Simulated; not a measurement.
# TlS4Br (built on the sites of a database entry of TlClO4): phonons up a ladder of methods

Aim: how much do the phonons of TlS4Br (built on the sites of a database entry of TlClO4) hang on the functional and the potentials, and what does each cost?

Method: DFT PBEsol, scalar-relativistic, plane waves, PAW, in the first sound run; inputs show where later runs differ.

The structure was built from a prototype and need not be the compound's stable phase.

### 1. Starting point

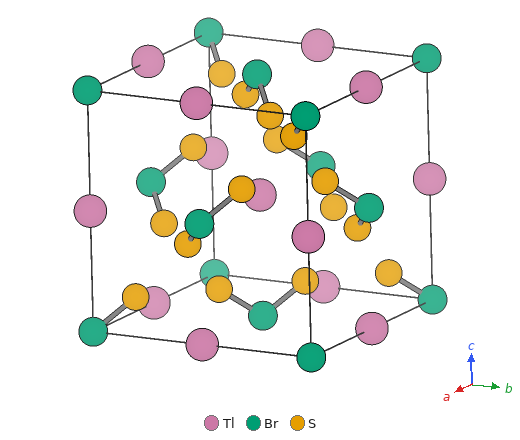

Start, viewed slightly off an axis; thallium pink, bromine teal, sulfur orange. This picture shows the conventional cell, with its axes. Bonds to atoms that aren't drawn are left out. Some periodic images of atoms are drawn too.

### 2. Coarse relaxation

The start is far from rest, so a relaxation with loose tolerances brings it close first.

input.yaml reads:

```yaml
crystal:
  lattice:
    - [0.0, 4.44308, 4.44308]
    - [4.44308, 0.0, 4.44308]
    - [4.44308, 4.44308, 0.0]
  atoms:
    - { symbol: Tl, position: [0.5, 0.5, 0.5] }
    - { symbol: Br, position: [0.0, 0.0, 0.0] }
    - { symbol: S, position: [0.127, 0.127, 0.127] }
    - { symbol: S, position: [0.619, 0.127, 0.127] }
    - { symbol: S, position: [0.127, 0.127, 0.619] }
    - { symbol: S, position: [0.127, 0.619, 0.127] }
kpoints:
  mp_grid: { grid: [4, 4, 4] }
hamiltonian:
  xc: pbesol
scf:
  occupations: { method: gaussian, width: 0.1 }
output:
  forces: true
  stress: true
  eigenvalues: true
relax:
  adjacent_minimum: "off"
  f_tol: 0.05
  max_steps: 80
  cell: { stress_tol: 0.5 }
```

On the command line:

```sh
dft run input.yaml --threads 8 --pin off --max-ram 14336MiB --backend cpu --events-out ev --progress --plain --runs-dir out
```

Numbers of over 12 decimals in the logs are rounded to 6 here.

Output:

```text
The last accepted step is kept in <dir> (removed where the run ends without a failure and the disk answers)
Engine: dft, aarch64-unknown-linux-gnu
Pseudopotentials: kind: paw
Pseudopotential: Tl, paw, valence charge 13, recommended cutoff 420 eV (normal), Tl.paw
Pseudopotential: Br, paw, valence charge 7, recommended cutoff 420 eV (normal), Br.paw
[...]
- [0, 4.682478, 4.682478]
    - [4.682478, 0, 4.682478]
    - [4.682478, 4.682478, 0]
  atoms:
    - { symbol: Tl, position: [0.5, 0.5, 0.5] }
    - { symbol: Br, position: [4.018202637268436e-18, -9.598135854203945e-19, -2.749296541288932e-18] }
    - { symbol: S, position: [0.155700, 0.155700, 0.155700] }
    - { symbol: S, position: [0.532900, 0.155700, 0.155700] }
    - { symbol: S, position: [0.155700, 0.155700, 0.532900] }
    - { symbol: S, position: [0.155700, 0.532900, 0.155700] }
[key lines of the parts left out:]
SCF converged after 4 iterations
Free energy (F): -17567.377314 eV
Fermi energy:    3.175505 eV
P = ⅓ Tr σ = 0.0446 GPa (0.446 kbar)
```

Wall time 5.3 s (8 threads of Arm Neoverse V2, shared host); peak memory 0.58 GiB.

Step by step:

| step | energy less that of the first step (eV) | largest force component (eV/Å) | pressure (GPa) | volume (Å³) |
| --- | --- | --- | --- | --- |
| 1 | 0.0000 | 2.8902 | 12.64 | 175.42 |
| 2 | -2.4094 | 0.9820 | 2.96 | 187.68 |
| 3 | -2.9573 | 0.6582 | 2.70 | 183.90 |
| 4 | -3.4402 | 0.4912 | 2.99 | 189.92 |
| 5 | -3.5723 | 0.2873 | -0.47 | 205.56 |
| 6 | -3.6154 | 0.0659 | -0.08 | 205.16 |
| 7 | -3.6175 | 0.0095 | 0.03 | 205.33 |
| 8* | -3.6201 | 0.0093 | 0.04 | 205.33 |

Relaxation steps marked * repeat the geometry before them on a plane-wave basis chosen anew for their cell, so energy and pressure can jump there.

Forces are held to the 24 operations that the run works with; a distortion that breaks them can't arise in this run.

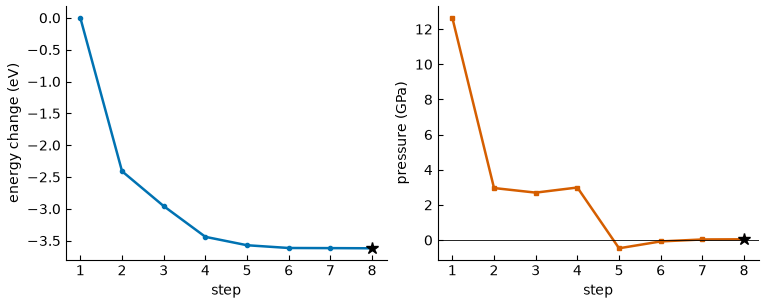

Energy and pressure along the relaxation. Stars mark steps on a basis chosen anew.

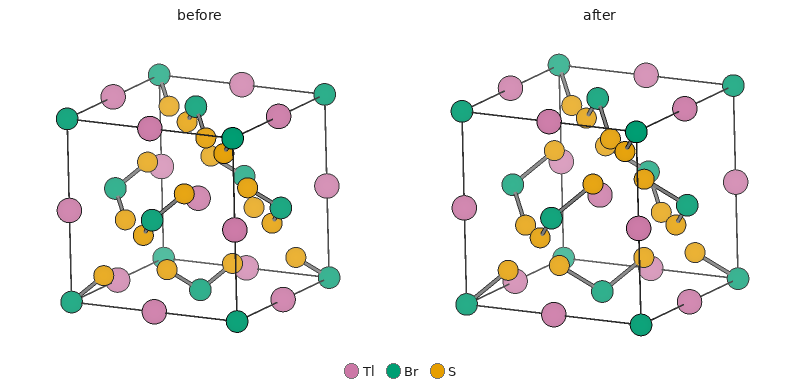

The structure before and after the relaxation, drawn at the same scale. Bonds to atoms that aren't drawn are left out.

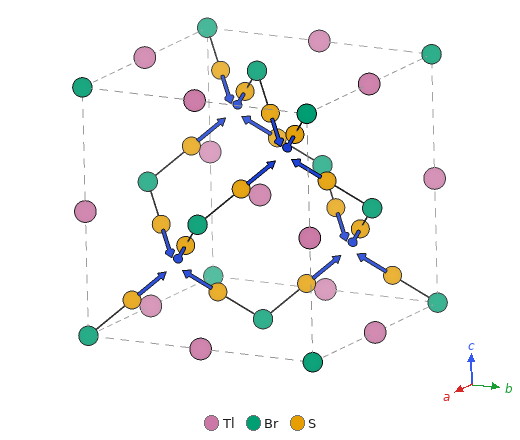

Displacements in the relaxation, exaggerated, measured against the changing cell; the longest in the cell stands for 0.47 Å. Bonds to atoms that aren't drawn are left out. Some periodic images of atoms are drawn too.

| conventional cell, symmetrised | before | after | change |
| --- | --- | --- | --- |
| a (Å) | 8.886 | 9.365 | +5.4 % |
| b (Å) | 8.886 | 9.365 | +5.4 % |
| c (Å) | 8.886 | 9.365 | +5.4 % |
| volume (Å³/atom) | 29.24 | 34.22 | +17.1 % |

The atoms that moved most (Å, as changes of fractional coordinates times the final cell):

| atom | dx | dy | dz | length |
| --- | --- | --- | --- | --- |
| S5 | -0.269 | -0.269 | 0.269 | 0.466 |
| S4 | 0.269 | -0.269 | -0.269 | 0.466 |
| S6 | -0.269 | 0.269 | -0.269 | 0.466 |
| S3 | 0.269 | 0.269 | 0.269 | 0.466 |

Final coordinates:

```xyz
6
Lattice="0.0000 4.6825 4.6825 4.6825 0.0000 4.6825 4.6825 4.6825 0.0000" Properties=species:S:1:pos:R:3 pbc="T T T"
Tl    4.6825    4.6825    4.6825
Br    0.0000    0.0000    0.0000
S     1.4581    1.4581    1.4581
S     1.4581    3.2244    3.2244
S     3.2244    3.2244    1.4581
S     3.2244    1.4581    3.2244
```

This step gave:

```yaml
pressure: 0.04458 GPa
volume_per_atom: 34.22 Å³
gap_on_the_k_mesh: 0 eV
```

In this step the volume went from 29.24 to 34.22 Å³/atom.

### 3. Relaxation

The cell and atoms are relaxed, since residual forces and stress would shift the frequencies.

input.yaml reads:

```yaml
crystal:
  lattice:
    - [0.0, 4.6824779558, 4.6824779558]
    - [4.6824779558, 0.0, 4.6824779558]
    - [4.6824779558, 4.6824779558, 0.0]
  atoms:
    - { symbol: Tl, position: [0.5, 0.5, 0.5] }
    - { symbol: Br, position: [0.0, 0.0, 0.0] }
    - { symbol: S, position: [0.1557001607, 0.1557001607, 0.1557001607] }
    - { symbol: S, position: [0.532899518, 0.1557001607, 0.1557001607] }
    - { symbol: S, position: [0.1557001607, 0.1557001607, 0.532899518] }
    - { symbol: S, position: [0.1557001607, 0.532899518, 0.1557001607] }
kpoints:
  mp_grid: { grid: [8, 8, 8] }
hamiltonian:
  xc: pbesol
scf:
  occupations: { method: gaussian, width: 0.1 }
output:
  forces: true
  stress: true
  eigenvalues: true
relax:
  adjacent_minimum: "off"
  f_tol: 0.005
  max_steps: 80
  cell: { stress_tol: 0.05 }
```

Output:

```text
[...]
Crystal: 6 atoms, lattice volume = 205.332 Å³
Basis set: ecut = 420 eV, 4015 PW (Γ), exchange–correlation on 90×90×90 points (8 copies of the dense FFT grid, shifted against one another)
Bands: 28, of which v1, the nominal top of the filled ones, is band 22 counted from 1 (21 counted from 0)
Symmetry: 24 space group operations
[...]
k-points: 29 of 512 (time reversal used)
[...]
cell:  # Å, volume = 204.8756 Å³
    - [0, 4.679004, 4.679004]
    - [4.679004, 0, 4.679004]
    - [4.679004, 4.679004, 0]
  atoms:
    - { symbol: Tl, position: [0.500000, 0.500000, 0.500000] }
    - { symbol: Br, position: [0, 0, 0] }
    - { symbol: S, position: [0.155272, 0.155272, 0.155272] }
    - { symbol: S, position: [0.534183, 0.155272, 0.155272] }
    - { symbol: S, position: [0.155272, 0.155272, 0.534183] }
    - { symbol: S, position: [0.155272, 0.534183, 0.155272] }
[key lines of the parts left out:]
SCF converged after 5 iterations
Free energy (F): -17567.381738 eV
Fermi energy:    3.198752 eV
P = ⅓ Tr σ = -0.0001 GPa (-0.001 kbar)
```

Elapsed: 7.5 s, on 8 threads; peak memory 0.7 GiB; 55 s of CPU time.

Step by step:

| step | energy less that of the first step (eV) | largest force component (eV/Å) | pressure (GPa) | volume (Å³) |
| --- | --- | --- | --- | --- |
| 1 | 0.0000 | 0.0438 | 0.04 | 205.33 |
| 2 | -0.0007 | 0.0257 | 0.01 | 205.20 |
| 3 | -0.0010 | 0.0001 | 0.00 | 204.88 |
| 4* | -0.0010 | 0.0001 | 0.00 | 204.88 |

Relaxation steps marked * repeat the geometry before them on a plane-wave basis chosen anew for their cell, so energy and pressure can jump there.

The run keeps the 24 symmetry operations that it works with, so distortions that break them were not tested.

| conventional cell, symmetrised | before | after | change |
| --- | --- | --- | --- |
| a (Å) | 9.365 | 9.358 | -0.1 % |
| b (Å) | 9.365 | 9.358 | -0.1 % |
| c (Å) | 9.365 | 9.358 | -0.1 % |
| volume (Å³/atom) | 34.22 | 34.15 | -0.2 % |

The relaxed structure:

```xyz
6
Lattice="0.0000 4.6790 4.6790 4.6790 0.0000 4.6790 4.6790 4.6790 0.0000" Properties=species:S:1:pos:R:3 pbc="T T T"
Tl    4.6790    4.6790    4.6790
Br    0.0000    0.0000    0.0000
S     1.4530    1.4530    1.4530
S     1.4530    3.2260    3.2260
S     3.2260    3.2260    1.4530
S     3.2260    1.4530    3.2260
```

Numbers from this step:

| Quantity | Value |
| --- | --- |
| pressure | -6.10e-5 GPa |
| volume per atom | 34.15 Å³ |

In this step the volume went from 34.22 to 34.15 Å³/atom.

### 4. Relaxing to small forces for the phonons

Phonons need a cell at rest on their own settings, so the relaxation is repeated with tight tolerances on forces and stress, using the mesh and the filling of the phonon run that follows.

input.yaml reads:

```yaml
crystal:
  lattice:
    - [0.0, 4.6790039759, 4.6790039759]
    - [4.6790039759, 0.0, 4.6790039759]
    - [4.6790039759, 4.6790039759, 0.0]
  atoms:
    - { symbol: Tl, position: [0.5, 0.5, 0.5] }
    - { symbol: Br, position: [0.0, 0.0, 0.0] }
    - { symbol: S, position: [0.1552722148, 0.1552722148, 0.1552722148] }
    - { symbol: S, position: [0.5341833556, 0.1552722148, 0.1552722148] }
    - { symbol: S, position: [0.1552722148, 0.1552722148, 0.5341833556] }
    - { symbol: S, position: [0.1552722148, 0.5341833556, 0.1552722148] }
kpoints:
  mp_grid: { grid: [8, 8, 8] }
hamiltonian:
  xc: pbesol
scf:
  occupations: { method: methfessel_paxton, width: 0.2 }
output:
  forces: true
  stress: true
  eigenvalues: true
  write_density: true
  write_potential: true
  elf: true
  volumetric_format: npy
relax:
  adjacent_minimum: "off"
  f_tol: 0.001
  max_steps: 60
  cell: { stress_tol: 0.01 }
```

Output:

```text
[...]
Crystal: 6 atoms, lattice volume = 204.876 Å³
Basis set: ecut = 420 eV, 4015 PW (Γ), exchange–correlation on 90×90×90 points (8 copies of the dense FFT grid, shifted against one another)
Bands: 28, of which v1, the nominal top of the filled ones, is band 22 counted from 1 (21 counted from 0)
Symmetry: 24 space group operations
[...]
k-points: 29 of 512 (time reversal used)
[...]
cell:  # Å, volume = 204.8278 Å³
    - [0, 4.678640, 4.678640]
    - [4.678640, 0, 4.678640]
    - [4.678640, 4.678640, 0]
  atoms:
    - { symbol: Tl, position: [0.5, 0.5, 0.5] }
    - { symbol: Br, position: [0, 0, 0] }
    - { symbol: S, position: [0.155270, 0.155270, 0.155270] }
    - { symbol: S, position: [0.534191, 0.155270, 0.155270] }
    - { symbol: S, position: [0.155270, 0.155270, 0.534191] }
    - { symbol: S, position: [0.155270, 0.534191, 0.155270] }
[key lines of the parts left out:]
SCF converged after 6 iterations
Free energy (F): -17567.361377 eV
Fermi energy:    3.190244 eV
P = ⅓ Tr σ = -0.0049 GPa (-0.049 kbar)
```

It took 6.1 s on 8 threads; peak memory 0.69 GiB.

Little changed from the start: no atom moved by 0.005 Å and no cell edge by 0.1 %.

This step gave:

- pressure: -0.004900 GPa
- volume per atom: 34.14 Å³

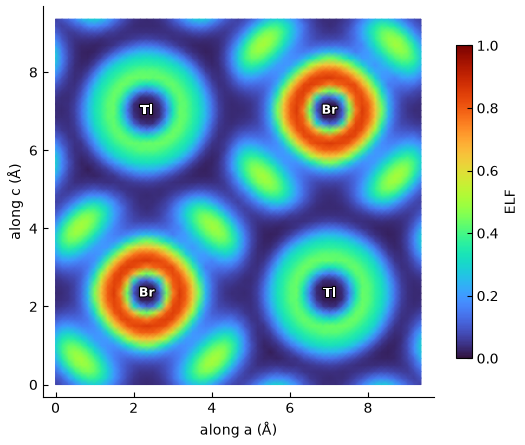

ELF in the ac plane of the conventional cell at fractional y = 0.000, with atoms of Tl and Br within 0.2 Å of it. It is the smooth field of the valence electrons, not physical close to the nuclei. The map starts off the cell's origin, so that atoms lie inside it.

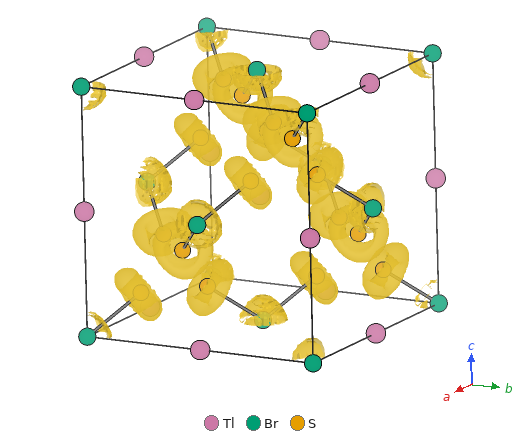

Surface of ELF = 0.83. Bonds to atoms that aren't drawn are left out.

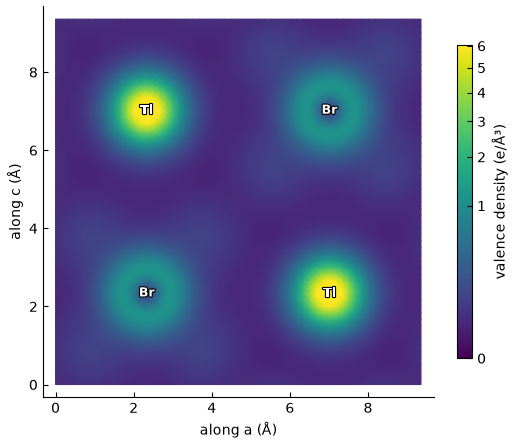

Valence density in the ac plane of the conventional cell at fractional y = 0.000, with atoms of Tl and Br within 0.2 Å of it. It is the smooth field of the valence electrons, not physical close to the nuclei. The map starts off the cell's origin, so that atoms lie inside it. The colour scale is stretched toward low values.

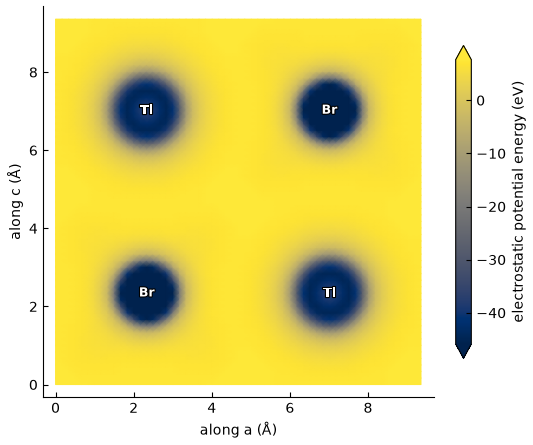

Electrostatic potential energy in the ac plane of the conventional cell at fractional y = 0.000, with atoms of Tl and Br within 0.2 Å of it. With pseudopotentials it is smooth inside the atoms' cores, unlike the true potential. The map starts off the cell's origin, so that atoms lie inside it.

The largest force component left is 0.0094 meV/Å and the pressure is -0.005 GPa, within the tolerances set. The cell now holds 34.14 Å³/atom.

### 5. Phonons at this level, cutoff 420 eV, level PBEsol, PAW

Phonons at the base level, against which the other rungs are read.

input.yaml reads:

```yaml
crystal:
  lattice:
    - [0.0, 4.6786403919, 4.6786403919]
    - [4.6786403919, 0.0, 4.6786403919]
    - [4.6786403919, 4.6786403919, 0.0]
  atoms:
    - { symbol: Tl, position: [0.5, 0.5, 0.5] }
    - { symbol: Br, position: [0.0, 0.0, 0.0] }
    - { symbol: S, position: [0.1552696909, 0.1552696909, 0.1552696909] }
    - { symbol: S, position: [0.5341909273, 0.1552696909, 0.1552696909] }
    - { symbol: S, position: [0.1552696909, 0.1552696909, 0.5341909273] }
    - { symbol: S, position: [0.1552696909, 0.5341909273, 0.1552696909] }
kpoints:
  mp_grid: { grid: [8, 8, 8] }
hamiltonian:
  xc: pbesol
scf:
  occupations: { method: methfessel_paxton, width: 0.2 }
output:
  eigenvalues: true
phonons:
  method: dfpt
```

Output:

```text
[...]
Crystal: 6 atoms, lattice volume = 204.828 Å³
Basis set: ecut = 420 eV, 4015 PW (Γ), exchange–correlation on 90×90×90 points (8 copies of the dense FFT grid, shifted against one another)
Bands: 28, of which v1, the nominal top of the filled ones, is band 22 counted from 1 (21 counted from 0)
Symmetry: 24 space group operations
k-points: 150 of 512 (irreducible under 2 space group operations, time reversal used)
[...]
SCF iter   1: F=—  HF=-17567.354404 eV  |F-HF|=—  |Δ(HF+E_count)|=         —  Δρ=3.03e-3  dr2=2.02e-2  ethr=1.77e-3  ⟨swp⟩=7.1  Hψ=19014  notcnv=0
[...]
SCF iter  10: F=-17567.361377 eV  HF=-17567.361377 eV  |F-HF|=3.64e-12  |Δ(HF+E_count)|=  1.46e-10  S|Δr|=    0.00e0  Δρ=4.49e-8  dr2=4.79e-12  ethr=1.00e-12  ⟨swp⟩=5.5  Hψ=24586  notcnv=0
SCF 1 converged in 10 iterations: F = -17567.361377 eV  dr2 = 4.79e-12
[...]
DFPT response loops at Γ: preconditioner auto → none (partly filled bands, converged f_vac=0.182); β = 0.50; Broyden in place of MSR1
SCF converged after 10 iterations
[...]
Free energy (F): -17567.361377 eV
[...]
Internal energy: -17567.342038 eV  (E = F + TS)
E sigma→0 (E₀):  -17567.356542 eV
Entropy (-TS):   -0.019338 eV (-3.223 meV/atom)
Fermi energy:    3.190244 eV
[...]
--- Band table (eV; the first three rows and the last of 150) ---
  k-point 0: bands = [... 18 lower, 1.2104, 1.2104, 3.4012, 3.4012, 3.4012, 4.1034, 4.1034, 4.1034, ... 2 higher]
  k-point 1: bands = [... 18 lower, 1.1330, 1.2123, 3.2676, 3.2676, 3.4028, 4.1527, 4.2490, 4.2490, ... 2 higher]
  k-point 2: bands = [... 18 lower, 0.9113, 1.1326, 3.1094, 3.1094, 3.4066, 4.2907, 4.4429, 4.4429, ... 2 higher]
  k-point 149: bands = [... 18 lower, 0.4809, 0.7441, 3.0376, 3.0376, 3.4121, 4.5547, 4.5777, 4.5777, ... 2 higher]
--- Phonons (Γ-DFPT): 3 representative perturbations + reference, on 150 of 512 k-points (Σ response iterations 9) ---
  k mesh reduced under 2 symmetry operations, with k and −k counted as one. Each operation leaves every solved perturbation unchanged. A smaller set is not used because it would not reduce the number of displacements times k-points to solve
  ASR residual: 8.602e-5 → 0.000e0 eV/Å²; symmetrization residual: 2.829e-5 eV/Å²
  ASR residual per site (eV/Å²): 4.05e-5 8.60e-5 3.80e-5 3.80e-5 3.80e-5 3.80e-5
  Γ frequencies (cm⁻¹): -306.39 -306.39 -306.39 -233.36 -233.36 -93.41 -93.41 -93.41 -44.66 -44.66 -44.66 0.00 0.00 0.00 117.51 117.51 117.51 320.13
  non-analytic LO–TO correction: not included (Born effective charges unavailable; polar crystals: no LO–TO splitting at Γ)
```

Run time: 47 s. Hardware: 8 threads; peak memory 3 GiB.

Numbers from this step:

```
sum-rule residual before enforcement                    : 8.60e-5 eV/Å²
point group                                             : -43m
highest optical mode at the zone centre (no LO-TO term) : 320.1 cm⁻¹
lowest optical zone-centre mode                         : -306.4 cm⁻¹
```

Patterns of degenerate modes are one choice out of their space. The modes at Γ (shares of kinetic energy by element, %) (negative means imaginary):

| mode | frequency (cm⁻¹) | symmetry | Tl % | Br % | S % |
| --- | --- | --- | --- | --- | --- |
| 1 | -306.4 | T2 | 0 | 2 | 98 |
| 2 | -306.4 | T2 | 0 | 2 | 98 |
| 3 | -306.4 | T2 | 0 | 2 | 98 |
| 4 | -233.4 | E | 0 | 0 | 100 |
| 5 | -233.4 | E | 0 | 0 | 100 |
| 6 | -93.4 | T1 | 0 | 0 | 100 |
| 7 | -93.4 | T1 | 0 | 0 | 100 |
| 8 | -93.4 | T1 | 0 | 0 | 100 |
| 9 | -44.7 | T2 | 49 | 11 | 40 |
| 10 | -44.7 | T2 | 49 | 11 | 40 |
| 11 | -44.7 | T2 | 49 | 11 | 40 |
| 12 | 0.0 | acoustic | 50 | 19 | 31 |
| 13 | 0.0 | acoustic | 50 | 19 | 31 |
| 14 | 0.0 | acoustic | 50 | 19 | 31 |
| 15 | 117.5 | T2 | 1 | 68 | 31 |
| 16 | 117.5 | T2 | 1 | 68 | 31 |
| 17 | 117.5 | T2 | 1 | 68 | 31 |
| 18 | 320.1 | A1 | 0 | 0 | 100 |

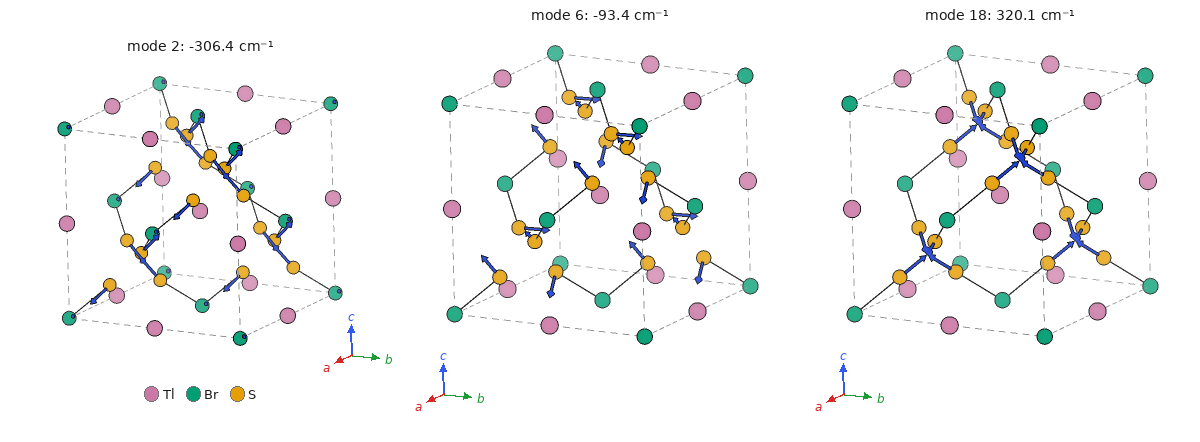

Displacement patterns of modes 2, 6 and 18 at Γ; arrows are exaggerated. Bonds to atoms that aren't drawn are left out. Some periodic images of atoms are drawn too.

Acoustic zeros apart, the lowest mode solved is imaginary, 306.4i cm⁻¹, so the energy falls along it.

(Part 1 of 3 ends here.)

[Logs are printed without paths, hosts, clocks, repeated set-up lines and the standing remarks that a program may print on its own settings, such as how far it seeks lower states.]

[Hosts, paths, dates, database ids (printed as entryN), source tags and the programs' standing remarks are cut or masked in the printed files.]
